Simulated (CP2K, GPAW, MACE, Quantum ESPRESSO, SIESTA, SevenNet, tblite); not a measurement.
# Running generalised stacking fault on (111) (glide set) of a Ge-Sn solid solution (48 atoms) with GPAW

How do the settings of GPAW change the result for generalised stacking fault on (111) (glide set) of a Ge-Sn solid solution (48 atoms)? A plane-wave run serves as the yardstick.

Main program and level: GPAW 26.7.0; the method is named at each step.

## Step 1: The starting structure

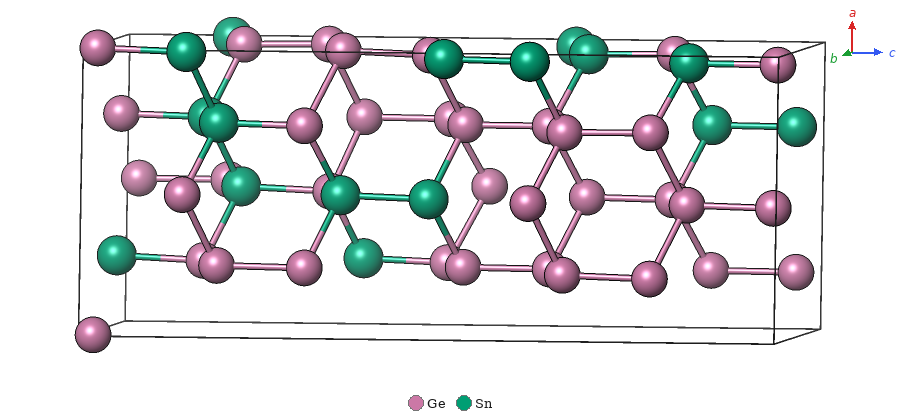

The cell as given, from the side, with the c axis across the page (germanium pink, tin teal). Bonds to atoms that aren't drawn are left out. Some periodic images of atoms are drawn too.

The cell holds 48 atoms: 34 Ge and 14 Sn. Its edges and angles: a = 8.334 Å, b = 7.218 Å, c = 20.518 Å, α = 90.0°, β = 89.0°, γ = 90.0°. Diamond-structure Ge lattice (a = 5.8932 Å, the value set for the mixture), cell with z along [111], 2 x 1 x 2 periods; the third cell vector is tilted by 0.083 of 1/2[1-10] and lengthened by 0.1 Å, so the cell holds one fault (glide set); displaced by a Gaussian of 0.01 Å; 14 of 48 Ge sites given to Sn at random (lattice constant by Vegard's rule between Ge and Sn). Then every atom was moved at random, 0.03 Å r.m.s. a Cartesian component. The structure's axis is c.

The yardstick, on the same geometry:

* method: Kohn-Sham DFT, PBE, SSSP efficiency 1.3.0 pseudopotentials, plane waves (Quantum ESPRESSO 7.5); sssp-pbe-1.3.0-efficiency, cutoffs 45/360 Ry, Γ point
* r.m.s. force component: 1.199 eV/Å
* longest force: 4.97 eV/Å
* pressure: 8.422 GPa
* time: 2.8 min on 4 MPI ranks of Arm Neoverse V1, shared host
* CPU time: 11 min

## Step 2: PBE, LCAO dzp, h 0.2 Å

Method: Kohn-Sham DFT, PBE, PAW, atomic orbitals (dzp).

File run.py:

```python
import numpy as np
from ase.io import read
from gpaw import GPAW, FermiDirac

atoms = read("structure.xyz")
atoms.calc = GPAW(
    mode="lcao",
    basis="dzp",
    h=0.2,
    xc="PBE",
    kpts={"size": (1, 1, 1), "gamma": True},
    occupations=FermiDirac(0.05),
    maxiter=200,
    symmetry={"point_group": False},
    txt="gpaw.txt",
)
energy = atoms.get_potential_energy(force_consistent=True)
forces = atoms.get_forces()
print(f"energy {energy:.6f} eV")
print("forces (eV/A)")
for i, (a, f) in enumerate(zip(atoms, forces)):
    print(f"{i:4d} {a.symbol:2s} {f[0]:10.5f} {f[1]:10.5f} {f[2]:10.5f}")
print(f"Fermi level {atoms.calc.get_fermi_level():.4f} eV")
for k in range(len(atoms.calc.get_ibz_k_points())):
    for s in range(atoms.calc.get_number_of_spins()):
        e = atoms.calc.get_eigenvalues(kpt=k, spin=s)
        n = np.searchsorted(e, atoms.calc.get_fermi_level())
        print(f"k {k} spin {s} levels about the Fermi level:", np.round(e[max(n - 6, 0):n], 4).tolist(), "|", np.round(e[n:n + 6], 4).tolist())
```

File structure.xyz:

```xyz
48
Lattice="8.33424 0.00000 0.00000 0.00000 7.21767 0.00000 0.34729 0.00000 20.51464" Properties=species:S:1:pos:R:3 pbc="T T T"
Ge 6.25768 3.56033 0.46753
Sn 6.23138 3.53817 3.00539
Sn 6.23173 5.99557 3.80875
Ge 6.21431 6.03542 6.33882
Sn 2.13453 3.55297 0.39696
Ge 2.06054 3.58588 2.97257
Ge 2.08627 6.00279 3.80793
Ge 2.08830 6.01946 6.39913
Ge 4.16439 0.05493 0.35593
Ge 4.19278 7.19140 2.98262
Sn 4.16412 2.37432 3.81039
Ge 4.09621 2.38905 6.45001
Sn 4.15079 4.81166 7.20761
Sn 4.10828 4.83201 9.80682
Ge 6.20614 1.19828 7.19572
Ge 6.22208 1.18435 9.77133
Ge 6.21879 3.60487 10.63069
Ge 6.25442 3.61757 13.12445
Ge 6.23570 5.99817 14.00760
Ge 6.29759 5.97652 16.53603
Ge 0.04386 7.16671 0.41973
Sn 8.33707 7.17956 3.03268
Ge 8.29855 2.47364 3.84875
Ge 8.37209 2.43546 6.34682
Ge 8.34468 4.75435 7.20843
Ge 8.29734 4.86233 9.78815
Sn 2.10350 1.23328 7.23818
Ge 2.04586 1.18658 9.71655
Ge 2.08151 3.59844 10.62576
Ge 2.10418 3.67286 13.20548
Ge 2.09366 6.03296 14.01683
Ge 2.05461 6.01347 16.58383
Ge 4.21921 0.04092 10.69326
Ge 4.21746 7.12269 13.17430
Ge 4.14881 2.47508 14.03714
Ge 4.13922 2.43820 16.56270
Ge 4.15224 4.82198 17.43026
Ge 4.13538 4.87655 19.98844
Sn 6.26114 1.22989 17.45960
Sn 6.27672 1.23068 19.95541
Sn 8.34766 7.16801 10.63889
Sn 8.34365 0.01357 13.17881
Sn 8.29151 2.36451 13.99796
Ge 8.36486 2.40081 16.53890
Sn 8.27398 4.80632 17.42288
Ge 8.29589 4.80690 20.04116
Ge 2.04207 1.23559 17.49263
Ge 2.05752 1.22159 19.99521
```

Launch:

```console
$ OMP_NUM_THREADS=1 python run.py > output.txt
```

What it wrote:

```text
energy -176.727704 eV
forces (eV/A)
   0 Ge   -1.74387   -0.14976    0.12036
   1 Sn    1.22917    0.44588   -1.56647
   2 Sn   -1.11291   -0.00284    1.24015
   3 Ge    1.37461    0.40091    0.75960
   4 Sn   -3.30770   -1.39464    1.65081
   5 Ge   -0.99618    0.85919    0.22471
   6 Ge    1.53746   -0.95124    0.90812
   7 Ge   -1.32080   -0.21078   -1.21046
   8 Ge   -3.86683   -2.48840    2.49056
   9 Ge   -1.79980   -0.22430   -1.54618
  10 Sn   -2.17289   -1.30855    1.73376
  11 Ge    2.19840    0.15219   -0.96019
  12 Sn    0.27820   -0.20199   -0.74175
  13 Sn    0.55424    0.52486    0.88193
  14 Ge    0.41892    0.10367    0.38612
  15 Ge   -0.13331    0.72788   -0.70221
  16 Ge    0.87209   -0.57108    0.30765
  17 Ge   -1.02484    0.66814   -0.41029
  18 Ge   -0.37762   -0.91247    0.70327
  19 Ge   -2.28093    0.52258   -0.92561
  20 Ge   -1.77685   -1.21072    0.50331
  21 Sn    1.32221    1.99989   -1.19672
  22 Ge    1.86508   -0.80963    0.86537
  23 Ge   -1.57001    0.18122   -0.45336
[...]
40 Sn   -0.43783    0.85884   -1.43863
  41 Sn   -0.01663   -2.50898    0.67724
  42 Sn    0.51293    2.82390    1.02884
  43 Ge    0.48125   -0.20971    0.28296
  44 Sn    1.12687   -0.69390    0.85466
  45 Ge    1.72392    1.27056   -0.51617
  46 Ge    0.56608   -0.34199   -0.21739
  47 Ge    1.87501   -0.03492   -1.39620
Fermi level 5.7863 eV
k 0 spin 0 levels about the Fermi level: [5.2356, 5.3764, 5.4211, 5.6867, 5.7212, 5.7463] | [5.8147, 5.8382, 5.9976, 6.0365, 6.2384, 6.3686]
```

gpaw.txt:

```text
Input parameters:
  mode=LCAO(),
  basis={'default': 'dzp'},
  h=0.2,
  kpts=MonkhorstPack(size=(1, 1, 1), gamma=True),
  maxiter=200,
  occupations=Occupations(name='fermi-dirac', width=0.05, fixmagmom=False),
  symmetry=Symmetry(point_group=False),
  xc=XC(name='PBE')
Unit cell  # Å
| periodic |        x |        y |         z |   lengths |    angles |
|----------|----------|----------|-----------|-----------|-----------|
|      yes | 8.334240 | 0.000000 |  0.000000 |  8.334240 | 90.000000 |
|      yes | 0.000000 | 7.217670 |  0.000000 |  7.217670 | 89.030139 |
|      yes | 0.347290 | 0.000000 | 20.514640 | 20.517579 | 90.000000 |
Number of symmetries: 1
Symmetry operations  # r_c * U_cc + t_c -> r_c
|   | kind |            matrix            |
|---|------|------------------------------|
| 0 |  E   |  1, 0, 0,  0, 1, 0,  0, 0, 1 |
BZ-sampling:
  Number of BZ points: 1
  Number of IBZ points: 1
  Monkhorst-Pack size: [1, 1, 1]
  Monkhorst-Pack shift: [0, 0, 0]
[... lines left out ...]
  Fermi-Dirac:
[... lines left out ...]
xc functional:
  name: PBE with 2 nearest neighbor stencil
interpolation: tri-quintic # 5. degree polynomial
convergence criteria:
- Maximum [total energy] change in last 3 cyles: 0.0005 eV / valence electron
- Maximum integral of absolute [dens]ity change: 0.0001 electrons / valence electron
- Maximum integral of absolute [eigenst]ate change: 4e-08 eV^2 / valence electron
maximum number of iterations: 200
SCF iterations
|iter     |      energy | eigst |  dens |
|---------|-------------|-------|-------|
|iter:   1| -177.737834 |      c|       |
|iter:   2| -177.369913 |      c| -1.22 |
|iter:   3| -187.502178 |      c| -1.24 |
|iter:   4| -184.629747 |      c| -1.17 |
[...]
|iter:   8| -176.673984 |      c| -1.73 |
|iter:   9| -176.654961 |      c| -1.98 |
|iter:  10| -176.596944c|      c| -2.23 |
|iter:  11| -176.591455c|      c| -2.50 |
|iter:  12| -176.584075c|      c| -2.73 |
|iter:  13| -176.584835c|      c| -3.01 |
|iter:  14| -176.584694c|      c| -3.35 |
|iter:  15| -176.586968c|      c| -3.65 |
|iter:  16| -176.584794c|      c| -3.14 |
|iter:  17| -176.584742c|      c| -4.12c|
Converged in 17 steps
Energy contributions relative to reference atoms: (reference = -4293469.393285)
Energy contributions:
  Kinetic:         753.715205
  Coulomb:        -658.241283
  Zero:              0.968733
  External:          0.000000
  Xc:             -272.884435
  Entropy:          -0.285924
  Spinorbit:         0.000000
  ----------------------------
  Free energy:    -176.727704
  Extrapolated:   -176.584742
dipole moment: (207.022649, 41.923128, -28.453068)  # |e|*Ang
Fermi level: 5.786
Eigenvalues  # (at kpt = [0.000, 0.000, 0.000])
| band index |      eig [eV] | occ [0-2] |
|------------|---------------|-----------|
|          0 |       -16.706 |     2.000 |
|        ... |               |           |
|        158 |         4.951 |     2.000 |
|        159 |         5.150 |     2.000 |
[...]
|        173 |         6.502 |     0.000 |
|        ... |               |           |
|        203 |         9.393 |     0.000 |
Gap: 0.068 eV
Transition (v -> c):
  (s=0, k=0, n=165, [0.00, 0.00, 0.00]) -> (s=0, k=0, n=166, [0.00, 0.00, 0.00])
No difference between direct/indirect transitions
```

Banners, paths, timers and routine set-up lines are dropped from the logs unmarked, and long logs keep their key lines alone; longer cuts are marked.

Numbers from this run, and their distance from the reference:

- r.m.s. force component: 1.255 eV/Å
- r.m.s. difference of force components: 74.99 meV/Å
- longest difference of force vectors: 295.6 meV/Å
- force difference over r.m.s. force: 6.255 %
- slope of forces against the reference's: 1.046
- correlation of force components: 0.9992
- spacing of highest filled and lowest empty level: 0.0684 eV

Length of the force difference by element (eV/Å):

```
element  atoms  mean  most
     Ge     34  0.11  0.30
     Sn     14  0.10  0.25
```

Levels nearest the highest filled one (eV from it): -0.51, -0.37, -0.33, -0.06, -0.03, 0.00, 0.07, 0.09, 0.25, 0.29, 0.49, 0.62.

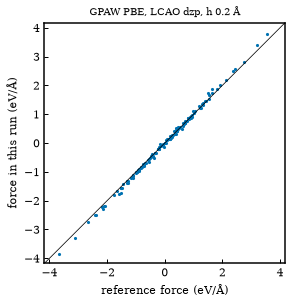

Force components against those of the reference; the line marks equality.

The surroundings of Ge9, which bears the longest force, nearest first, numbered as they follow in the input and with coordinates relative to it.

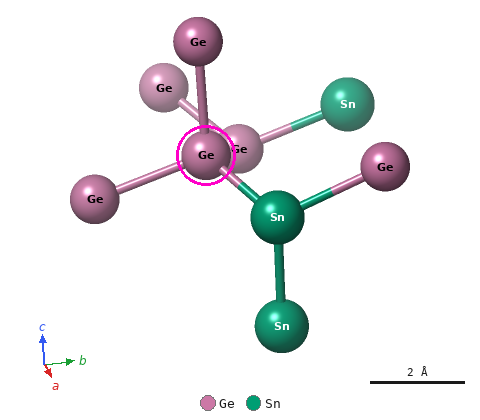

The atoms of the table, within 4.1 Å (arrows a, b, c point along x, y, z); some may hide others; the central atom is ringed.

```
atom      x      y      z  distance (Å)     Fx     Fy  Fz (eV/Å)
 Ge9   0.00   0.00   0.00          0.00  -3.87  -2.49       2.49
Sn40   1.77   1.18  -0.92          2.31   3.39   1.37       1.22
Ge38  -0.38  -2.40  -0.88          2.58   3.78   2.58      -2.17
Ge10   0.03  -0.08   2.63          2.63  -1.80  -0.22      -1.55
Ge48  -2.45   1.17  -0.88          2.85   1.88  -0.03      -1.40
Sn39   1.75   1.17  -3.41          4.01  -0.10  -0.45      -2.75
 Sn5  -2.03   3.50   0.04          4.04  -3.31  -1.39       1.65
 Ge1   2.09   3.51   0.11          4.08  -1.74  -0.15       0.12
Ge21  -4.12  -0.11   0.06          4.12  -1.78  -1.21       0.50
```

Atoms are counted from 1 here, from 0 in the log.

Forces lie 6.3 % from the reference's.

## Step 3: PBE, grid h 0.18 Å

Method: Kohn-Sham DFT, PBE, PAW, finite differences on a real-space grid.

Edit run.py of step 2 so:

```diff
@@ -3,2 +3,3 @@
 from gpaw import GPAW, FermiDirac
+from ase.parallel import parprint as print
 
@@ -6,5 +7,4 @@
 atoms.calc = GPAW(
-    mode="lcao",
-    basis="dzp",
-    h=0.2,
+    mode="fd",
+    h=0.18,
     xc="PBE",
@@ -14,2 +14,3 @@
     symmetry={"point_group": False},
+    nbands=396,
     txt="gpaw.txt",
```

structure.xyz is that of step 2.

Launch:

```console
$ OMP_NUM_THREADS=1 mpirun -np 2 gpaw python run.py > output.txt
```

What it wrote:

```text
energy -187.195435 eV
forces (eV/A)
   0 Ge   -1.60265   -0.09955    0.09300
   1 Sn    1.18018    0.41337   -1.50759
   2 Sn   -1.05853    0.01977    1.19387
   3 Ge    1.32376    0.40252    0.73730
   4 Sn   -3.11345   -1.31117    1.54265
   5 Ge   -0.95755    0.82238    0.22556
   6 Ge    1.48476   -0.90186    0.87348
   7 Ge   -1.26409   -0.20510   -1.16242
   8 Ge   -3.64364   -2.38168    2.38505
   9 Ge   -1.74802   -0.23330   -1.49150
  10 Sn   -2.05020   -1.27486    1.63161
  11 Ge    2.10538    0.14980   -0.91514
[...]
43 Ge    0.52716   -0.20250    0.26803
  44 Sn    1.04904   -0.63651    0.81134
  45 Ge    1.55966    1.21196   -0.45108
  46 Ge    0.50187   -0.32488   -0.22024
  47 Ge    1.72205   -0.08154   -1.31026
Fermi level 5.7673 eV
k 0 spin 0 levels about the Fermi level: [5.23, 5.3737, 5.4174, 5.6749, 5.6855, 5.7401] | [5.8015, 5.8096, 5.9594, 5.9902, 6.2049, 6.3175]
```

gpaw.txt:

```text
Input parameters:
  mode=FD(),
  h=0.18,
  kpts=MonkhorstPack(size=(1, 1, 1), gamma=True),
  maxiter=200,
  nbands=396,
  occupations=Occupations(name='fermi-dirac', width=0.05, fixmagmom=False),
  symmetry=Symmetry(point_group=False),
  xc=XC(name='PBE')
[... lines left out ...]
  Converge bands: occupied
[... lines left out ...]
  Fermi-Dirac:
[... lines left out ...]
convergence criteria:
- Maximum [total energy] change in last 3 cyles: 0.0005 eV / valence electron
[... lines left out ...]
Converged in 20 steps
[... lines left out ...]
  Free energy:    -187.195435
[... lines left out ...]
dipole moment: (206.698648, 41.883087, -28.639060)  # |e|*Ang
Fermi level: 5.767
Eigenvalues  # (at kpt = [0.000, 0.000, 0.000])
| band index |      eig [eV] | occ [0-2] |
|------------|---------------|-----------|
|          0 |       -16.608 |     2.000 |
|        ... |               |           |
|        158 |         4.942 |     2.000 |
|        159 |         5.148 |     2.000 |
[...]
|        173 |         6.457 |     0.000 |
|        ... |               |           |
|        395 |        20.862 |     0.000 |
Gap: 0.061 eV
Transition (v -> c):
  (s=0, k=0, n=165, [0.00, 0.00, 0.00]) -> (s=0, k=0, n=166, [0.00, 0.00, 0.00])
No difference between direct/indirect transitions
```

Compared with the plane-wave run:

```yaml
r_m_s_force_component: 1.193 eV/Å
r_m_s_difference_of_force_components: 29.42 meV/Å
longest_difference_of_force_vectors: 120.1 meV/Å
force_difference_over_r_m_s_force: 2.454 %
slope_of_forces_against_the_reference_s: 0.9945
correlation_of_force_components: 0.9997
spacing_of_highest_filled_and_lowest_empty_level: 0.0614 eV
```

Against the first run (6.3 %), the force difference from the reference is 2.5 %.

## Step 4: LDA, LCAO dzp, h 0.2 Å

Method: Kohn-Sham DFT, LDA, PAW, atomic orbitals (dzp).

Edit run.py of step 3 so:

```diff
@@ -3,3 +3,2 @@
 from gpaw import GPAW, FermiDirac
-from ase.parallel import parprint as print
 
@@ -7,5 +6,6 @@
 atoms.calc = GPAW(
-    mode="fd",
-    h=0.18,
-    xc="PBE",
+    mode="lcao",
+    basis="dzp",
+    h=0.2,
+    xc="LDA",
     kpts={"size": (1, 1, 1), "gamma": True},
@@ -14,3 +14,2 @@
     symmetry={"point_group": False},
-    nbands=396,
     txt="gpaw.txt",
```

structure.xyz is that of step 3.

Launch:

```console
$ OMP_NUM_THREADS=1 python run.py > output.txt
```

What it wrote:

```text
energy -210.297547 eV
forces (eV/A)
   0 Ge   -1.57350   -0.14386    0.07557
   1 Sn    1.17361    0.40287   -1.40309
   2 Sn   -1.06001    0.02715    1.11658
   3 Ge    1.29264    0.37179    0.70353
   4 Sn   -3.05308   -1.30594    1.48367
   5 Ge   -0.89383    0.75575    0.24355
[...]
45 Ge    1.58339    1.16825   -0.44586
  46 Ge    0.44467   -0.25330   -0.26285
  47 Ge    1.74640   -0.01722   -1.22327
Fermi level 5.3992 eV
k 0 spin 0 levels about the Fermi level: [4.8533, 4.9307, 5.0662, 5.2899, 5.3408, 5.3831] | [5.4035, 5.4681, 5.5447, 5.5775, 5.8834, 5.9309]
```

gpaw.txt:

```text
Input parameters:
  mode=LCAO(),
  basis={'default': 'dzp'},
  h=0.2,
  kpts=MonkhorstPack(size=(1, 1, 1), gamma=True),
  maxiter=200,
  occupations=Occupations(name='fermi-dirac', width=0.05, fixmagmom=False),
[... lines left out ...]
  Fermi-Dirac:
[... lines left out ...]
convergence criteria:
- Maximum [total energy] change in last 3 cyles: 0.0005 eV / valence electron
[... lines left out ...]
Converged in 16 steps
[... lines left out ...]
  Free energy:    -210.297547
[... lines left out ...]
Fermi level: 5.399
[... lines left out ...]
|        ... |               |           |
|        203 |         9.022 |     0.000 |
Gap: 0.020 eV
Transition (v -> c):
  (s=0, k=0, n=165, [0.00, 0.00, 0.00]) -> (s=0, k=0, n=166, [0.00, 0.00, 0.00])
No difference between direct/indirect transitions
```

Hardware: 1 thread.

Numbers from this run, and their distance from the reference:

| Quantity | Value |
| --- | --- |
| r.m.s. force component | 1.151 eV/Å |
| r.m.s. difference of force components | 69.65 meV/Å |
| longest difference of force vectors | 190.9 meV/Å |
| force difference over r.m.s. force | 5.809 % |
| slope of forces against the reference's | 0.9593 |
| correlation of force components | 0.9991 |
| spacing of highest filled and lowest empty level | 0.0204 eV |

Against the first run (6.3 %), the force difference from the reference is 5.8 %; the model has changed, so this is no error of the program alone.

(Part 1 of 2 ends here.)

[Also dropped from logs without a mark: logging warnings of Python, and SIESTA's first energy breakdown and zero terms.]

[Logs are printed without paths, hosts, clocks, repeated set-up lines and the standing remarks that a program may print on its own settings, such as how far it seeks lower states.]

[Hosts, paths, dates, database ids (printed as entryN), source tags and the programs' standing remarks are cut or masked in the printed files.]
